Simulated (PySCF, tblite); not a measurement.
# C₈H₁₂BF: geometry, infrared bands and NMR shifts

What infrared bands and NMR shifts should C₈H₁₂BF (`CC#C/C(C)=C/[C@@H](C)BF`) show?

Programs: tblite 0.8.0 and PySCF 2.14.0, with density-fitted response routines of our own. Each step states its level of theory. These are calculated values for one molecule in the gas phase, unless marked as measured. Atoms count from 0, in the outputs and in this text.

**1. The starting structure**

22 atoms, charge 0, multiplicity 1; geometry from: force field or distance geometry start.

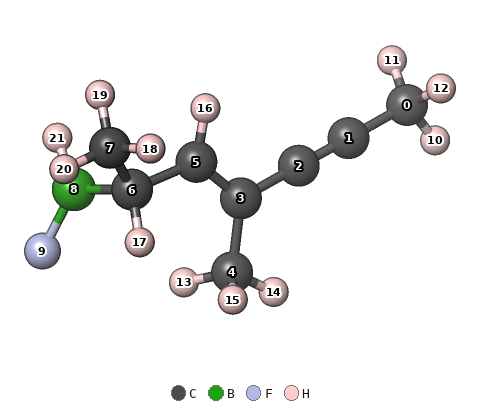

The starting geometry (carbon dark grey, boron green, fluorine light blue, hydrogen pink), atoms numbered.

**2. Relaxing the molecule with GFN2-xTB**

The job: settings as JSON, then the geometry in Å.

```
{"job": {"kind": "relax", "xc": "GFN2-xTB", "basis": "xTB"}, "charge": 0, "multiplicity": 1}
C     -4.288700     0.603500     0.893200
C     -2.948100     0.221300     0.491200
C     -1.818100    -0.107900     0.180400
C     -0.493300    -0.481500    -0.219000
C     -0.244000    -1.923600    -0.585700
C      0.471400     0.443500    -0.216600
C      1.920700     0.169700    -0.567600
C      2.599000     1.437600    -1.096900
B      2.701400    -0.360600     0.732300
F      3.310800    -1.664000     0.731300
H     -4.935600    -0.300900     0.977800
H     -4.266600     1.124300     1.874600
H     -4.728800     1.287700     0.138100
H      0.541600    -2.364100     0.058600
H     -1.170300    -2.520200    -0.480900
H      0.078300    -1.980600    -1.641000
H      0.222500     1.458600     0.093000
H      1.985100    -0.611400    -1.358900
H      2.055000     1.794400    -1.999600
H      2.592100     2.245700    -0.334000
H      3.641500     1.225300    -1.385600
H      2.763500     0.322500     1.698600
```

On the command line:

```sh
> OMP_NUM_THREADS=1 python probes_run.py task.json out
```

This one command runs all jobs of the session in turn.

The program printed:

```text
step      E/eV     max force
  0    -793.66457    3.254
  1    -793.87039    2.545
  2    -793.70991    5.125
  3    -793.97287    0.726
  4    -793.99105    0.451
  5    -794.00671    0.362
  6    -794.01205    0.220
  7    -794.01655    0.149
  8    -794.01931    0.172
  9    -794.02157    0.133
 10    -794.02294    0.078
 11    -794.02393    0.072
 12    -794.02492    0.090
 13    -794.02588    0.079
 14    -794.02672    0.074
 15    -794.02749    0.063
 16    -794.02828    0.067
 17    -794.02907    0.083
 18    -794.02977    0.078
 19    -794.03035    0.058
 20    -794.03094    0.073
 21    -794.03176    0.077
 22    -794.03289    0.094
 23    -794.03412    0.089
 24    -794.03518    0.075
 25    -794.03615    0.075
 26    -794.03727    0.078
 27    -794.03872    0.104
 28    -794.04021    0.087
 29    -794.04135    0.065
 30    -794.04222    0.073
 31    -794.04323    0.080
 32    -794.04471    0.106
 33    -794.04656    0.133
 34    -794.04821    0.126
 35    -794.04895    0.189
 36    -794.05075    0.098
 37    -794.05191    0.106
 38    -794.05340    0.113
 39    -794.05473    0.082
 40    -794.05643    0.099
 41    -794.05832    0.098
 42    -794.05953    0.116
 43    -794.06067    0.194
 44    -794.06145    0.100
 45    -794.06233    0.041
 46    -794.06290    0.045
 47    -794.06368    0.047
 48    -794.06421    0.047
 49    -794.06460    0.037
 50    -794.06489    0.033
 51    -794.06519    0.034
 52    -794.06547    0.034
 53    -794.06576    0.049
 54    -794.06607    0.054
 55    -794.06645    0.046
 56    -794.06686    0.050
 57    -794.06723    0.043
 58    -794.06748    0.027
 59    -794.06762    0.026
 60    -794.06772    0.023
 61    -794.06781    0.023
 62    -794.06790    0.025
 63    -794.06802    0.023
 64    -794.06817    0.031
 65    -794.06838    0.036
 66    -794.06868    0.042
 67    -794.06913    0.056
 68    -794.06970    0.056
 69    -794.07031    0.043
 70    -794.07082    0.046
 71    -794.07124    0.043
 72    -794.07159    0.032
 73    -794.07185    0.038
 74    -794.07199    0.033
 75    -794.07208    0.019
 76    -794.07215    0.018
 77    -794.07224    0.021
 78    -794.07230    0.020
 79    -794.07237    0.019
 80    -794.07243    0.020
 81    -794.07251    0.017
 82    -794.07262    0.020
 83    -794.07275    0.025
 84    -794.07287    0.027
 85    -794.07297    0.025
 86    -794.07309    0.020
 87    -794.07323    0.019
 88    -794.07335    0.027
 89    -794.07341    0.025
 90    -794.07346    0.017
 91    -794.07350    0.017
 92    -794.07354    0.018
 93    -794.07358    0.018
 94    -794.07363    0.018
 95    -794.07369    0.016
 96    -794.07377    0.018
 97    -794.07385    0.017
 98    -794.07391    0.013
 99    -794.07394    0.014
100    -794.07396    0.011
101    -794.07399    0.010
```

Along the way: (not every step is listed) (the energy doesn't fall at every step)

| step | energy from step 0 (eV) | largest force (eV/Å) |
| --- | --- | --- |
| 0 | 0.0000 | 3.2545 |
| 1 | -0.2058 | 2.5451 |
| 2 | -0.0453 | 5.1255 |
| 3 | -0.3083 | 0.7265 |
| 4 | -0.3265 | 0.4511 |
| 5 | -0.3421 | 0.3621 |
| 6 | -0.3475 | 0.2196 |
| 7 | -0.3520 | 0.1495 |
| 8 | -0.3547 | 0.1718 |
| 16 | -0.3637 | 0.0667 |
| 24 | -0.3706 | 0.0752 |
| 32 | -0.3801 | 0.1063 |
| 40 | -0.3919 | 0.0994 |
| 48 | -0.3996 | 0.0474 |
| 56 | -0.4023 | 0.0499 |
| 64 | -0.4036 | 0.0306 |
| 72 | -0.4070 | 0.0323 |
| 80 | -0.4079 | 0.0204 |
| 88 | -0.4088 | 0.0267 |
| 96 | -0.4092 | 0.0175 |
| 97 | -0.4093 | 0.0169 |
| 98 | -0.4093 | 0.0133 |
| 99 | -0.4094 | 0.0137 |
| 100 | -0.4094 | 0.0114 |
| 101 | -0.4094 | 0.0100 |

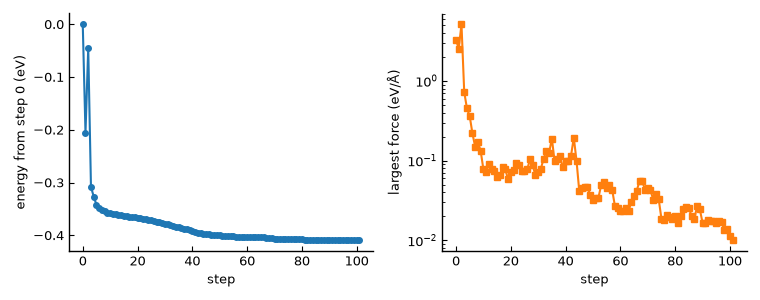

Energy and largest force along the relaxation.

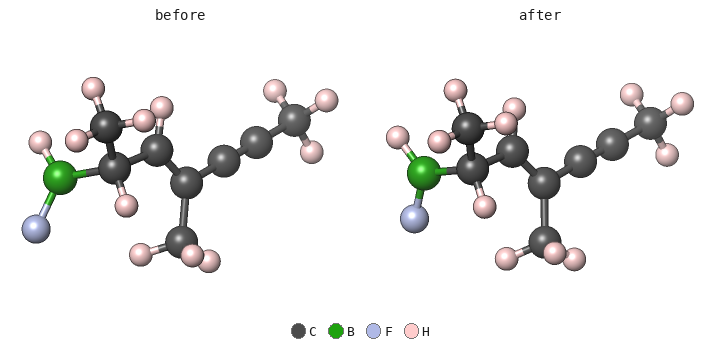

The geometry before (left) and after (right).

Distances of close pairs at the start and the end, largest changes first:

| bond | before (Å) | after (Å) | change (Å) |
| --- | --- | --- | --- |
| B8–F9 | 1.439 | 1.322 | -0.117 |
| C0–H10 | 1.115 | 1.090 | -0.025 |
| C6–B8 | 1.606 | 1.582 | -0.025 |
| C7–H19 | 1.111 | 1.087 | -0.024 |
| C7–H18 | 1.113 | 1.089 | -0.024 |
| C6–H17 | 1.114 | 1.092 | -0.021 |
| C0–H11 | 1.111 | 1.090 | -0.021 |
| C0–H12 | 1.110 | 1.090 | -0.020 |

The final coordinates are the input of the step that follows.

**3. Vibrational analysis with GFN2-xTB**

The job: settings as JSON, then the geometry in Å.

```
{"job": {"kind": "ir", "xc": "GFN2-xTB", "basis": "xTB"}, "charge": 0, "multiplicity": 1}
C     -4.195929     0.531103     0.927951
C     -2.851986     0.173878     0.535291
C     -1.728387    -0.110476     0.210485
C     -0.426886    -0.481170    -0.200015
C     -0.265562    -1.889028    -0.700912
C      0.568244     0.417010    -0.155551
C      1.993003     0.169416    -0.582393
C      2.608434     1.427521    -1.194486
B      2.533157    -0.272577     0.837007
F      2.513087    -1.553309     1.162703
H     -4.814986    -0.362555     1.005496
H     -4.182205     1.037307     1.893142
H     -4.634127     1.200478     0.187104
H      0.468339    -2.425549    -0.102363
H     -1.213048    -2.420473    -0.652330
H      0.077971    -1.884414    -1.735834
H      0.362773     1.407840     0.226188
H      2.016158    -0.638698    -1.317053
H      2.042521     1.744218    -2.069017
H      2.613748     2.241197    -0.473257
H      3.634666     1.234652    -1.498760
H      2.870605     0.473014     1.679639
```

The program printed:

```text
mode    cm-1     km/mol
  1     -33.2      0.02
  2      43.5      0.28
  3      67.4      0.31
  4      76.6      0.47
  5     105.6      3.87
  6     111.9      0.40
  7     157.1     19.29
  8     198.0      0.93
  9     205.5      3.45
 10     219.6      3.83
 11     266.3      1.55
 12     286.9      2.44
 13     297.1      9.55
 14     365.6     13.00
 15     411.4      3.51
 16     441.4      8.77
 17     501.5      0.81
 18     505.2      1.32
 19     723.7     98.87
 20     750.5      0.25
 21     837.7     26.19
 22     879.2     19.05
 23     928.6     38.65
 24    1011.9      9.35
 25    1017.4     12.68
 26    1027.7      2.39
 27    1030.3      1.44
 28    1039.6     41.75
 29    1055.4      6.97
 30    1062.0      2.27
 31    1108.7     38.68
 32    1133.6     14.79
 33    1166.6     26.98
 34    1240.2    181.83
 35    1274.3    108.64
 36    1321.6     29.79
 37    1340.4     52.25
 38    1390.6      0.71
 39    1397.5      5.31
 40    1411.1      0.65
 41    1454.5      4.98
 42    1454.8      5.28
 43    1480.2      3.38
 44    1484.7      3.98
 45    1503.2      3.26
 46    1503.5      2.72
 47    1643.3      5.56
 48    2366.2     68.39
 49    2608.1    142.09
 50    2965.3     27.18
 51    2994.8     21.73
 52    2996.5     25.41
 53    3000.2     23.41
 54    3007.4     38.33
 55    3018.5     35.08
 56    3029.2      8.77
 57    3033.7     45.10
 58    3039.9     32.37
 59    3046.2     19.10
 60    3066.6     47.38
```

Which atoms move in the most intense modes:

| cm⁻¹ | km/mol | atoms |
| --- | --- | --- |
| 724 | 98.9 | H21 57 %, B8 36 % |
| 1240 | 181.8 | B8 30 %, H17 26 %, F9 10 % |
| 1274 | 108.6 | H16 36 %, B8 16 %, H17 13 % |
| 1340 | 52.2 | C3 23 %, H16 22 %, H17 18 %, C6 12 % |
| 2366 | 68.4 | C1 50 %, C2 48 % |
| 2608 | 142.1 | H21 92 % |
| 3034 | 45.1 | H20 71 %, H19 18 % |
| 3067 | 47.4 | H16 92 % |

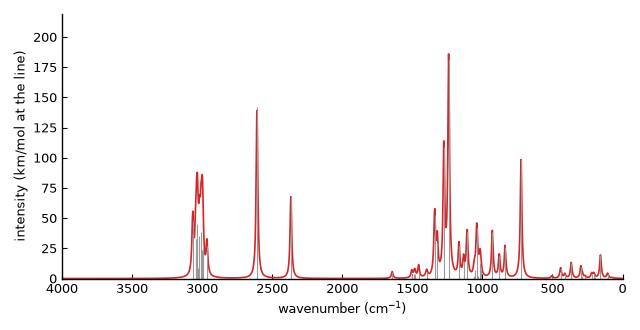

The infrared spectrum from these modes, unscaled. Lines are broadened to a width of 14 cm⁻¹ (Lorentzian).

**4. Nuclear shieldings: PBE0/pcSseg-1**

The job, as its differences from that of step 3:

```diff
@@ -1,2 +1,2 @@
-{"job": {"kind": "ir", "xc": "GFN2-xTB", "basis": "xTB"}, "charge": 0, "multiplicity": 1}
+{"job": {"kind": "nmr", "xc": "PBE0", "basis": "pcSseg-1"}, "charge": 0, "multiplicity": 1}
 C     -4.195929     0.531103     0.927951
```

Method: GIAO PBE0/pcSseg-1 NMR shielding, non-relativistic, gas phase.

The program printed:

```text
coarse grid: 18304 points
cycle   1  E = -436.0385880558  dE =  1.200e+00  |g| = 5.928e-01  |ddm| = 4.435e+00
cycle   2  E = -436.0215030366  dE =  1.709e-02  |g| = 7.228e-01  |ddm| = 1.198e+00
cycle   3  E = -436.1142705933  dE = -9.277e-02  |g| = 1.055e-01  |ddm| = 6.024e-01
cycle   4  E = -436.1159889485  dE = -1.718e-03  |g| = 3.982e-02  |ddm| = 1.101e-01
cycle   5  E = -436.1162335720  dE = -2.446e-04  |g| = 2.186e-02  |ddm| = 4.666e-02
cycle   6  E = -436.1163452748  dE = -1.117e-04  |g| = 4.843e-03  |ddm| = 2.060e-02
cycle   7  E = -436.1163505363  dE = -5.262e-06  |g| = 1.325e-03  |ddm| = 5.068e-03
final grid: 176944 points
cycle   8  E = -436.1813908120  dE = -7.303e-05  |g| = 9.674e-03  |ddm| = 9.574e-02
cycle   9  E = -436.1813799031  dE =  1.091e-05  |g| = 1.157e-02  |ddm| = 2.116e-02
cycle  10  E = -436.1814133923  dE = -3.349e-05  |g| = 2.575e-03  |ddm| = 1.210e-02
cycle  11  E = -436.1814151068  dE = -1.715e-06  |g| = 4.487e-04  |ddm| = 2.659e-03
cycle  12  E = -436.1814151406  dE = -3.376e-08  |g| = 2.490e-04  |ddm| = 5.999e-04
cycle  13  E = -436.1814151550  dE = -1.443e-08  |g| = 8.020e-05  |ddm| = 2.805e-04
cycle  14  E = -436.1814151565  dE = -1.539e-09  |g| = 1.159e-05  |ddm| = 8.359e-05
cycle  15  E = -436.1814151566  dE = -3.308e-11  |g| = 2.622e-06  |ddm| = 1.798e-05
converged SCF energy = -436.1814151566

GIAO shielding tensors (ppm)
atom      isotropic    diamagn.    paramagn.     s11        s22        s33       span
  0 C      181.086     254.568     -73.482    173.621    175.076    194.560     20.940
  1 C       90.314     270.780    -180.466     29.802     30.440    210.700    180.898
  2 C       96.543     250.560    -154.017     -2.852     10.793    281.688    284.539
  3 C       52.692     267.259    -214.567    -58.191     60.037    156.229    214.421
  4 C      164.708     247.891     -83.183    154.811    155.779    183.536     28.725
  5 C       48.741     261.172    -212.430    -61.217     71.576    135.865    197.081
  6 C      149.937     254.386    -104.449    125.491    155.968    168.352     42.861
  7 C      170.257     244.424     -74.167    158.946    164.544    187.282     28.337
  8 B       53.977     191.301    -137.324      9.342     68.038     84.551     75.209
  9 F      212.202     468.429    -256.228     46.666    118.404    471.535    424.869
 10 H       29.553      27.784       1.769     24.409     27.919     36.330     11.921
 11 H       29.532      29.987      -0.455     24.379     27.916     36.300     11.920
 12 H       29.507      29.094       0.413     24.367     27.834     36.321     11.954
 13 H       29.472      30.921      -1.449     24.314     29.427     34.676     10.362
 14 H       29.806      30.929      -1.122     25.097     29.676     34.646      9.549
 15 H       29.709      30.821      -1.111     25.757     28.615     34.755      8.998
 16 H       26.179      37.865     -11.686     23.511     24.559     30.465      6.955
 17 H       29.525      34.708      -5.183     25.323     30.686     32.566      7.243
 18 H       30.560      29.588       0.972     26.296     28.865     36.518     10.221
 19 H       30.465      29.821       0.644     26.700     28.589     36.105      9.404
 20 H       30.507      27.247       3.260     25.744     27.902     37.874     12.130
 21 H       26.792      30.373      -3.580     25.212     25.500     29.665      4.453
```

Run time: 66 s. Hardware: 1 thread of Arm Neoverse V1, shared host; peak memory 1.1 GiB.

Shifts follow as δ = σ(reference) − σ, with reference shieldings (ppm) from runs at the same level and on the same kind of geometry: 1H TMS 31.72, 13C TMS 186.9, 19F CFCl3 170.9, 11B BF3·OEt2 100.1. The references are single molecules in the gas phase, so shifts against H2O, NH3, PH3, H3PO4 or CFCl3 are not on the usual liquid scales and can be off by tens of ppm. Atoms listed in one row are averaged.

| atoms | environment | σ (ppm) | δ (ppm) | δ scaled to CDCl3 |
| --- | --- | --- | --- | --- |
| C5 | alkene CH | 48.7 | 138.2 | 133.0 |
| C3 | fully substituted alkene carbon | 52.7 | 134.2 | 129.1 |
| C1 | alkyne carbon | 90.3 | 96.6 | 92.4 |
| C2 | alkyne carbon | 96.5 | 90.4 | 86.3 |
| C6 | allylic sp3 CH bonded to B | 149.9 | 37.0 | 34.2 |
| C4 | allylic methyl carbon | 164.7 | 22.2 | 19.8 |
| C7 | methyl carbon | 170.3 | 16.7 | 14.4 |
| C0 | propargylic methyl carbon | 181.1 | 5.8 | 3.8 |
| H16 | hydrogen on an alkene CH | 26.18 | 5.54 | 5.33 |
| H21 | hydrogen on a boron bonded to C, F | 26.79 | 4.92 | – |
| H17 | hydrogen on an allylic sp3 CH bonded to B | 29.52 | 2.19 | 2.17 |
| H10, H11, H12 | hydrogen on a propargylic methyl carbon | 29.53 | 2.19 | 2.17 |
| H13, H14, H15 | hydrogen on an allylic methyl carbon | 29.66 | 2.05 | 2.04 |
| H18, H19, H20 | hydrogen on a methyl carbon | 30.51 | 1.21 | 1.24 |
| B8 | boron bonded to C, F, H | 54.0 | 46.1 | – |
| F9 | fluorine bonded to B | 212.2 | -41.3 | – |

The scaled column applies a straight-line fit of computed shieldings to shifts measured in CDCl3, and one for carbons that bear F (root-mean-square error 0.16 ppm for H, 1.9 ppm for C).

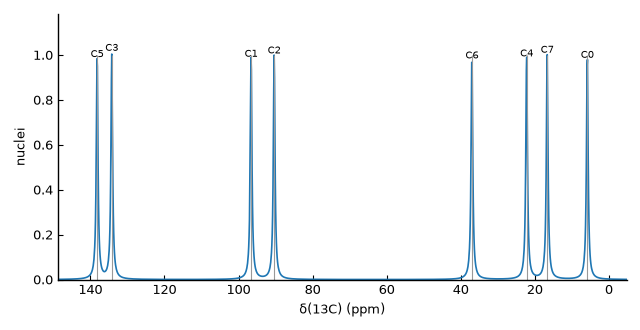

13C lines at the computed shifts, without couplings. Lines are broadened to a width of 0.53 ppm (Lorentzian).

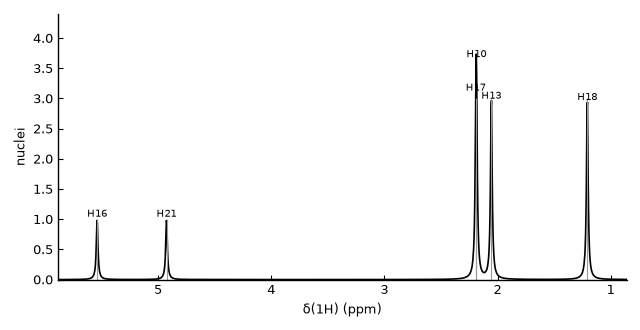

1H lines at the computed shifts, without couplings. Lines are broadened to a width of 0.02 ppm (Lorentzian).

The run also stored atomic charges by several schemes (e):

| atoms | Mulliken | IAO | Hirshfeld | ESP fit |
| --- | --- | --- | --- | --- |
| C0 | -0.19 | -0.43 | -0.10 | -0.59 |
| C1 | -0.27 | -0.04 | -0.05 | 0.37 |
| C2 | 0.22 | -0.07 | -0.07 | -0.72 |
| C3 | -0.47 | 0.01 | 0.02 | 0.76 |
| C4 | -0.16 | -0.43 | -0.11 | -0.60 |
| C5 | -0.13 | -0.14 | -0.04 | -0.61 |
| C6 | -0.43 | -0.27 | -0.10 | 0.14 |
| C7 | -0.20 | -0.41 | -0.11 | -0.47 |
| B8 | 0.55 | 0.40 | 0.22 | 0.40 |
| F9 | -0.29 | -0.30 | -0.12 | -0.27 |

Mulliken charges:

C0 -0.19; C1 -0.27; C2 0.22; C3 -0.47; C4 -0.16; C5 -0.13; C6 -0.43; C7 -0.20; B8 0.55; F9 -0.29; H10 0.15; H11 0.15; H12 0.15; H13 0.15; H14 0.13; H15 0.14; H16 0.09; H17 0.13; H18 0.12; H19 0.11; H20 0.11; H21 -0.06

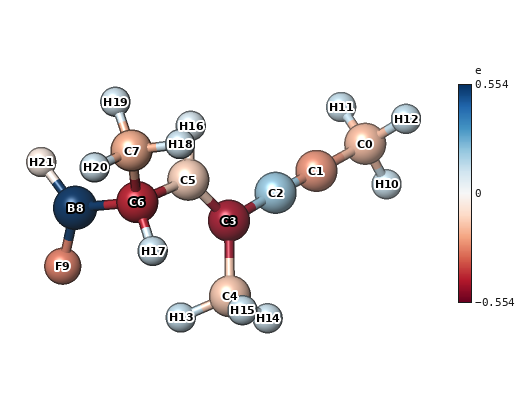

Mulliken charges, as colours on the atoms.

Mayer bond orders: C0–C1 1.24, C1–C2 2.31, C2–C3 1.09, C3–C4 1.09, C3–C5 1.78, C5–C6 0.99, C6–C7 1.04, C6–B8 0.91, B8–F9 1.12.

Orbitals, density, ELF and potential are computed afterwards from the orbital file.

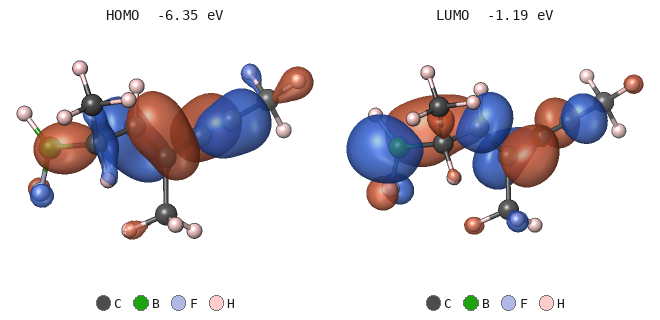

Frontier orbitals at PBE0/pcSseg-1; each surface holds 70 % of the orbital's density, blue and red mark the sign.

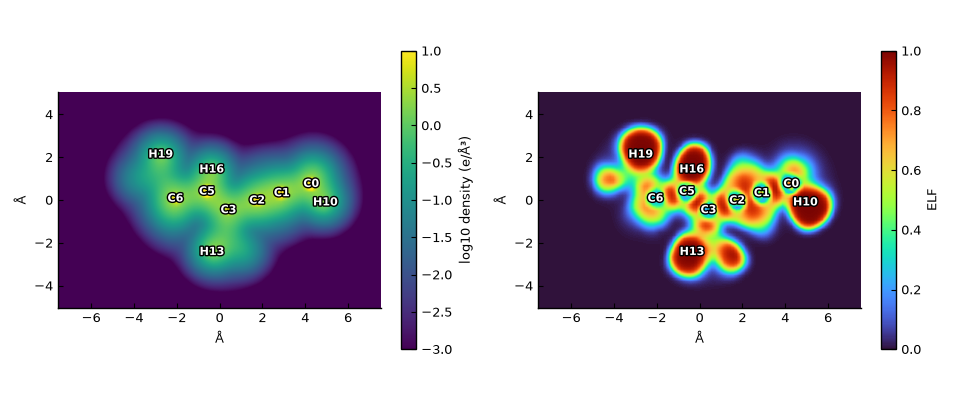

Density (left) and ELF (right) in a plane through or near 10 of the atoms.

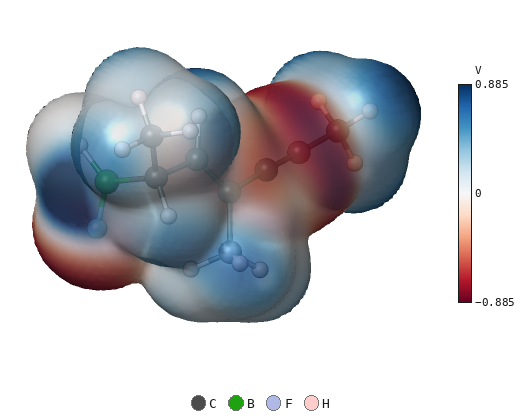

The potential that a unit positive charge feels on the 0.002 e/bohr³ surface, from -0.88 V near F9 to 0.89 V near B8.

**5. Outcome**

```
                                                              quantity                                                value
                             strongest single infrared mode (GFN2-xTB)                                1240 cm⁻¹, 182 km/mol
                                          zero-point energy (GFN2-xTB)                                       110.2 kcal/mol
                                13C shifts against TMS (PBE0/pcSseg-1)  138.2, 134.2, 96.6, 90.4, 37.0, 22.2, 16.7, 5.8 ppm
1H shifts against TMS (PBE0/pcSseg-1, means over atoms taken as alike)               5.54, 4.92, 2.19, 2.19, 2.05, 1.21 ppm
                           11B shifts against BF3·OEt2 (PBE0/pcSseg-1)                                             46.1 ppm
                              19F shifts against CFCl3 (PBE0/pcSseg-1)                                            -41.3 ppm
                                 surface potential, least and greatest                                   -0.88 V and 0.89 V
```

What this shows: Relaxing lowered the energy by 0.409 eV in 101 steps; the close pair that moved most is B8–F9, from 1.439 to 1.322 Å. The lowest mode is imaginary (33i cm⁻¹), so the xTB geometry is not a minimum. The strongest single mode, at 1240 cm⁻¹, is spread over many atoms; the largest shares are those of B8, H17. GFN2-xTB is a fitted tight-binding method: band positions and strengths are rough. Its intensities can rank the bands wrongly. H16 (hydrogen on an alkene CH) lies farthest downfield among hydrogen, at 5.54 ppm; a vinylic proton, deshielded by the sp2 carbon and the C=C anisotropy. At PBE0/pcSseg-1: The widest tensor belongs to F9: span 425 ppm, with a paramagnetic part of -256 ppm. At PBE0/pcSseg-1, counted by nearest atom on the grid, the HOMO lies on C1, C5 about 23 % each; C2, C3 about 14 % each, the LUMO on B8 24 %; C3 18 %.
